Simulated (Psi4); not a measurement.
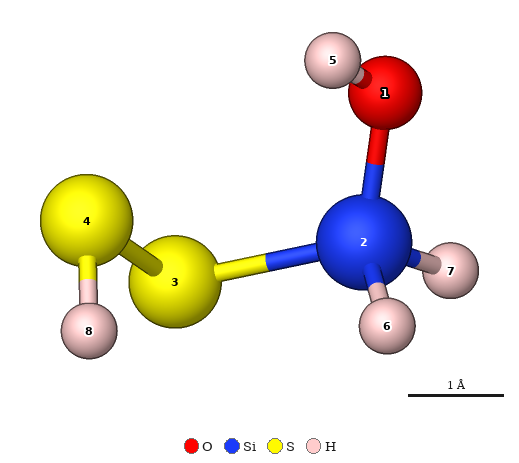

The structure (ball-and-stick view, seen at a tilt; atoms are numbered from 1 in the order of the input).

# SiH4S2O: single-point calculation

System: SiH4S2O, SMILES O[SiH2]SS.
Method: MP2/cc-pVDZ, RHF (Psi4 1.11).

The geometry comes from this level: PBE0-D4/def2-TZVP.

The input (input.in)
```
memory 1.6 GB

molecule mol {
  0 1
  O      0.267700     1.142800    -1.342000
  Si     0.928500     0.284000    -0.115400
  S      0.155000    -1.713700     0.018200
  S     -1.811500    -1.128300     0.276200
  H     -0.681500     1.279900    -1.299000
  H      0.669200     0.936800     1.192300
  H      2.374700     0.159000    -0.404700
  H     -1.810000    -1.017500     1.618400
  symmetry c1
}

set {
  basis                     cc-pVDZ
  scf_type                  df
  num_frozen_docc           16
  orbital_optimizer_package ooo
}

e_tot, wfn = energy('mp2', return_wfn=True)
```

Command:
```bash
psi4 -i input.in -o input.out -n 1
```

Output
```
Psi4 1.11 release

   => Loading Basis Set <=

    Name: CC-PVDZ
    Role: ORBITAL
    Keyword: BASIS

         ---------------------------------------------------------
                                   SCF
                              RHF Reference
                        1 Threads,   1525 MiB Core
         ---------------------------------------------------------

  ==> Geometry <==

    Molecular point group: c1
    Full point group: C1

    Geometry (in Angstrom), charge = 0, multiplicity = 1:

       Center              X                  Y                   Z               Mass
    ------------   -----------------  -----------------  -----------------  -----------------
         O            0.465530601181     1.707988905912    -1.215463006716    15.994914619570
         SI           1.126330601181     0.849188905912     0.011136993284    27.976926534650
         S            0.352830601181    -1.148511094088     0.144736993284    31.972071174400
         S           -1.613669398819    -0.563111094088     0.402736993284    31.972071174400
         H           -0.483669398819     1.845088905912    -1.172463006716     1.007825032230
         H            0.867030601181     1.501988905912     1.318836993284     1.007825032230
         H            2.572530601181     0.724188905912    -0.278163006716     1.007825032230
         H           -1.612169398819    -0.452311094088     1.744936993284     1.007825032230

  Running in c1 symmetry.

  Rotational constants: A =      0.18499  B =      0.07580  C =      0.05975 [cm^-1]
  Rotational constants: A =   5545.87035  B =   2272.46714  C =   1791.16680 [MHz]
  Nuclear repulsion =  286.065460086064377

  Charge       = 0
  Multiplicity = 1
  Electrons    = 58
  Nalpha       = 29
  Nbeta        = 29

  ==> Algorithm <==

  SCF Algorithm Type is DF.
  DIIS enabled.
  MOM disabled.
  Fractional occupation disabled.
  Guess Type is SAD.
  Energy threshold   = 1.00e-08
  Density threshold  = 1.00e-08
  Integral threshold = 1.00e-12

  ==> Primary Basis <==

  Basis Set: CC-PVDZ
    Blend: CC-PVDZ
    Number of shells: 42
    Number of basis functions: 88
    Number of Cartesian functions: 92
    Spherical Harmonics?: true
    Max angular momentum: 2

   => Loading Basis Set <=

    Name: (CC-PVDZ AUX)
    Role: JKFIT
    Keyword: DF_BASIS_SCF

  ==> Integral Setup <==

  DFHelper Memory: AOs need 0.032 GiB; user supplied 1.118 GiB.
  SCF_SUBTYPE=INCORE selected. In-core MEM_DF algorithm will be used.
  Using in-core AOs.

  ==> MemDFJK: Density-Fitted J/K Matrices <==

    J tasked:                   Yes
    K tasked:                   Yes
    wK tasked:                   No
    Memory [MiB]:              1144
    Algorithm:                 Core
    Schwarz Cutoff:           1E-12
    Mask sparsity (%):       0.1033
    Fitting Condition:        1E-10

   => Auxiliary Basis Set <=

  Basis Set: (CC-PVDZ AUX)
    Blend: CC-PVDZ-JKFIT
    Number of shells: 168
    Number of basis functions: 498
    Number of Cartesian functions: 571
    Spherical Harmonics?: true
    Max angular momentum: 3

  Minimum eigenvalue in the overlap matrix is 1.1557963490E-02.
  Reciprocal condition number of the overlap matrix is 2.8136489958E-03.
    Using symmetric orthogonalization.

  ==> Pre-Iterations <==

  SCF Guess: Superposition of Atomic Densities via on-the-fly atomic UHF (no occupation information).

   -------------------------
    Irrep   Nso     Nmo
   -------------------------
     A         88      88
   -------------------------
    Total      88      88
   -------------------------

  ==> Iterations <==

                           Total Energy        Delta E     RMS |[F,P]|

   @DF-RHF iter SAD: -1160.65869056603742   -1.16066e+03   0.00000e+00
   @DF-RHF iter   1: -1161.15127410932178   -1.16115e+03   4.99447e-03 ADIIS+DIIS
   @DF-RHF iter   2: -1161.22364256427545   -7.23685e-02   3.06342e-03 EDIIS+DIIS
   @DF-RHF iter   3: -1161.25080860199932   -2.71660e-02   4.31968e-04 ADIIS+DIIS
   @DF-RHF iter   4: -1161.25207977253945   -1.27117e-03   9.10816e-05 ADIIS+DIIS
   @DF-RHF iter   5: -1161.25215474328297   -7.49707e-05   2.33965e-05 DIIS
   @DF-RHF iter   6: -1161.25216002287266   -5.27959e-06   8.88843e-06 DIIS
   @DF-RHF iter   7: -1161.25216081707435   -7.94202e-07   3.28424e-06 DIIS
   @DF-RHF iter   8: -1161.25216095302471   -1.35950e-07   1.37851e-06 DIIS
   @DF-RHF iter   9: -1161.25216098626288   -3.32382e-08   4.18867e-07 DIIS
   @DF-RHF iter  10: -1161.25216099026261   -3.99973e-09   1.69363e-07 DIIS
   @DF-RHF iter  11: -1161.25216099096065   -6.98037e-10   6.22514e-08 DIIS
   @DF-RHF iter  12: -1161.25216099103227   -7.16227e-11   1.78430e-08 DIIS
   @DF-RHF iter  13: -1161.25216099103795   -5.68434e-12   6.08619e-09 Converged
  Energy and wave function converged.

  ==> Post-Iterations <==

    Orbital Energies [Eh]
    ---------------------

    Doubly Occupied:

       1A    -91.995412     2A    -91.970262     3A    -68.838109
       4A    -20.570637     5A     -8.997658     6A     -8.975714
       7A     -6.679485     8A     -6.677789     9A     -6.675415
      10A     -6.657401    11A     -6.655268    12A     -6.653472
      13A     -6.181917    14A     -4.289057    15A     -4.288245
      16A     -4.287245    17A     -1.355987    18A     -1.062662
      19A     -0.886296    20A     -0.756737    21A     -0.650930
      22A     -0.588979    23A     -0.562425    24A     -0.555693
      25A     -0.503540    26A     -0.483489    27A     -0.458793
      28A     -0.383763    29A     -0.373782

    Virtual:

      30A      0.101119    31A      0.147077    32A      0.161014
      33A      0.177265    34A      0.208018    35A      0.234602
      36A      0.251914    37A      0.398730    38A      0.405433
      39A      0.442417    40A      0.469193    41A      0.494221
      42A      0.520084    43A      0.545862    44A      0.572436
      45A      0.583126    46A      0.627387    47A      0.653657
      48A      0.679908    49A      0.690477    50A      0.703181
      51A      0.719804    52A      0.772602    53A      0.792372
      54A      0.810028    55A      0.826061    56A      0.865990
      57A      0.916738    58A      0.959447    59A      0.982294
      60A      1.032501    61A      1.049489    62A      1.073005
      63A      1.112856    64A      1.144267    65A      1.233346
      66A      1.301729    67A      1.335659    68A      1.378832
      69A      1.417518    70A      1.450362    71A      1.574293
      72A      1.617428    73A      1.683552    74A      1.692277
      75A      1.727068    76A      1.742088    77A      1.861379
      78A      1.875991    79A      2.151123    80A      2.179221
      81A      2.286029    82A      2.329100    83A      2.460525
      84A      3.057908    85A      3.208136    86A      3.283814
      87A      3.439400    88A      4.039155

    Final Occupation by Irrep:
              A
    DOCC [    29 ]
    NA   [    29 ]
    NB   [    29 ]

  @DF-RHF Final Energy: -1161.25216099103932

   => Energetics <=

    Nuclear Repulsion Energy =            286.0654600860643768
    One-Electron Energy =               -2176.6029186434529947
    Two-Electron Energy =                 729.2852975663492998
    Total Energy =                      -1161.2521609910393181

Computation Completed

Properties will be evaluated at   0.000000,   0.000000,   0.000000 [a0]

Properties computed using the SCF density matrix

 Multipole Moments:

 ------------------------------------------------------------------------------------
     Multipole            Electronic (a.u.)      Nuclear  (a.u.)        Total (a.u.)
 ------------------------------------------------------------------------------------

 L = 1.  Multiply by 2.5417464519 to convert [e a0] to [Debye]
 Dipole X            :         -1.5732496            1.2532189           -0.3200307
 Dipole Y            :         -2.9769066            3.3742128            0.3973063
 Dipole Z            :         -0.9047774            1.5211267            0.6163494
 Magnitude           :                                                    0.8000990

 ------------------------------------------------------------------------------------

	total time  =          1 seconds =       0.02 minutes

  //>>>>>>>>>>>>>>>>>>>>>>>>>>>>>>>>>>>//
  //               DFMP2               //
  //<<<<<<<<<<<<<<<<<<<<<<<<<<<<<<<<<<<//

   => Loading Basis Set <=

    Name: (CC-PVDZ AUX)
    Role: RIFIT
    Keyword: DF_BASIS_MP2

	 --------------------------------------------------------
	                          DF-MP2
	      2nd-Order Density-Fitted Moller-Plesset Theory
	              RMP2 Wavefunction,   1 Threads

	 --------------------------------------------------------

   => Auxiliary Basis Set <=

  Basis Set: (CC-PVDZ AUX)
    Blend: CC-PVDZ-RI
    Number of shells: 114
    Number of basis functions: 340
    Number of Cartesian functions: 396
    Spherical Harmonics?: true
    Max angular momentum: 3

	 --------------------------------------------------------
	                 NBF =    88, NAUX =   340
	 --------------------------------------------------------
	   CLASS    FOCC     OCC    AOCC    AVIR     VIR    FVIR
	   PAIRS      16      29      13      59      59       0
	 --------------------------------------------------------

	-----------------------------------------------------------
	 ==================> DF-MP2 Energies <====================
	-----------------------------------------------------------
	 Reference Energy          =   -1161.2521609910393181 [Eh]
	 Singles Energy            =      -0.0000000000000000 [Eh]
	 Same-Spin Energy          =      -0.1351979080405010 [Eh]
	 Opposite-Spin Energy      =      -0.4140460237091302 [Eh]
	 Correlation Energy        =      -0.5492439317496313 [Eh]
	 Total Energy              =   -1161.8014049227890609 [Eh]
	-----------------------------------------------------------
	 ================> DF-SCS-MP2 Energies <==================
	-----------------------------------------------------------
	 SCS Same-Spin Scale       =       0.3333333333333333 [-]
	 SCS Opposite-Spin Scale   =       1.2000000000000000 [-]
	 SCS Same-Spin Energy      =      -0.0450659693468337 [Eh]
	 SCS Opposite-Spin Energy  =      -0.4968552284509563 [Eh]
	 SCS Correlation Energy    =      -0.5419211977977899 [Eh]
	 SCS Total Energy          =   -1161.7940821888371374 [Eh]
	-----------------------------------------------------------

	total time  =          0 seconds =       0.00 minutes

    Psi4 run time: 0:00:01.15
```

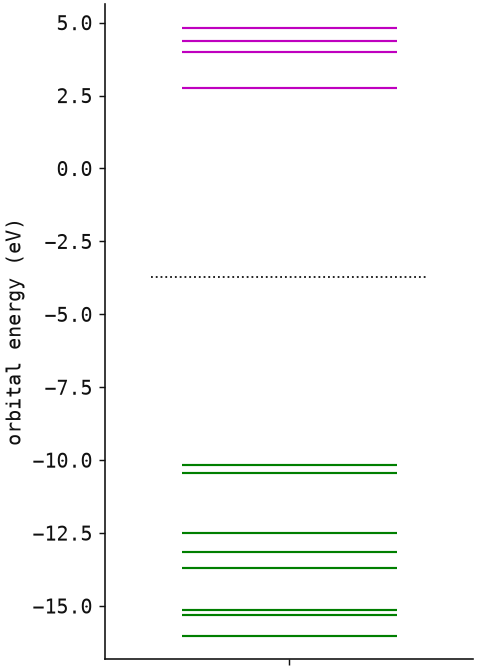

Orbital energies near the frontier (SCF reference); the dotted line parts filled from empty levels, and levels within 0.02 eV of each other stand side by side. Highest filled −10.17 eV, lowest empty 2.75 eV, 12.92 eV apart.

Results in brief

```csv
quantity,value
outcome,converged
total energy,−1161.801405 hartree
SCF energy,−1161.252161 hartree
MP2 energy,−1161.801405 hartree
correlation energy,−0.549244 hartree
basis functions,88
HOMO of the SCF reference,−10.17 eV
LUMO of the SCF reference,2.75 eV
hardware,"1 thread of AMD EPYC (Zen 5), 16 GiB of memory available, shared host"
wall time,1.7 s
peak memory,0.27 GiB
```
